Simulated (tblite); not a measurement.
# Nudged elastic band of C5H8OSi

- system: C5H8OSi
- method: GFN2-xTB climbing-image nudged elastic band, gas phase (tblite 0.8.0)

It belongs to a series of runs on one base structure; here: H on C replaced by CH2SiH3.

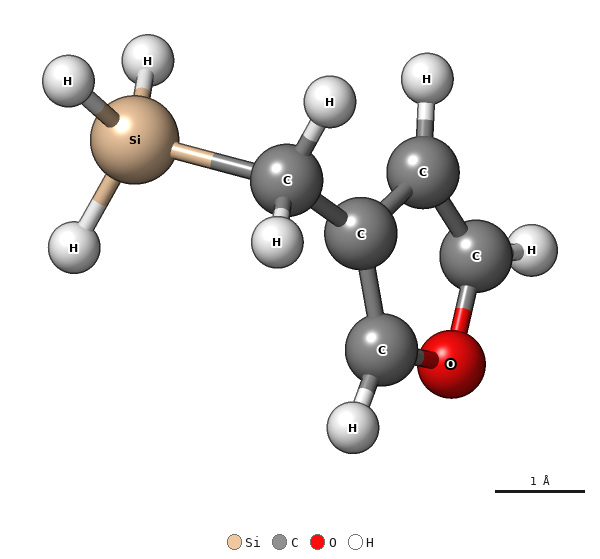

*The structure as given in the input (ball-and-stick view, seen at a tilt).*

Bond lengths as drawn: C–C 1.36 to 1.48 Å, C–H 1.07 to 1.09 Å, C–O 1.34 to 1.35 Å, C–Si 1.91 Å and H–Si 1.46 Å.

Input
```
{"job": {"kind": "neb", "xc": "GFN2-xTB", "basis": "xTB", "atoms": [6, 2, 1, 0], "turn": 120}, "charge": 0, "multiplicity": 1}
Si    -2.166082     0.668652     0.199482
C     -0.977615    -0.822296     0.318881
C      0.402955    -0.435006    -0.063377
C      1.351524     0.244903     0.751099
C      2.458333     0.419044    -0.016863
O      2.271521    -0.093442    -1.243265
C      1.024435    -0.606522    -1.264437
H     -2.238314     1.105687    -1.195210
H     -3.487333     0.247236     0.670474
H     -1.663210     1.757220     1.038118
H     -1.326106    -1.622114    -0.335116
H     -0.975687    -1.210892     1.338123
H      1.215853     0.549083     1.768861
H      3.407304     0.874042     0.186727
H      0.698009    -1.067605    -2.175408
```

The first line tells a small driver script what to run in tblite; the rest is the geometry in Å.

Run as:
```bash
OMP_NUM_THREADS=1 python <driver script> task.json out
```

What the program printed
```
image   E - E0 / eV
  0       0.0000
  1       0.0151
  2       0.0455
  3       0.0694
  4       0.0777
  5       0.0738
  6       0.0497
  7       0.0167
  8      -0.0004
```

Key numbers

```json
{"quantity": "outcome", "value": "converged"}
{"quantity": "forward barrier", "value": "0.078 eV"}
{"quantity": "hardware", "value": "1 CPU thread, shared host"}
{"quantity": "wall time", "value": "12 s"}
{"quantity": "peak memory", "value": "0.18 GiB"}
```

Hardware used: one thread of Intel Xeon at 2.5 GHz. The machine was shared with other jobs.
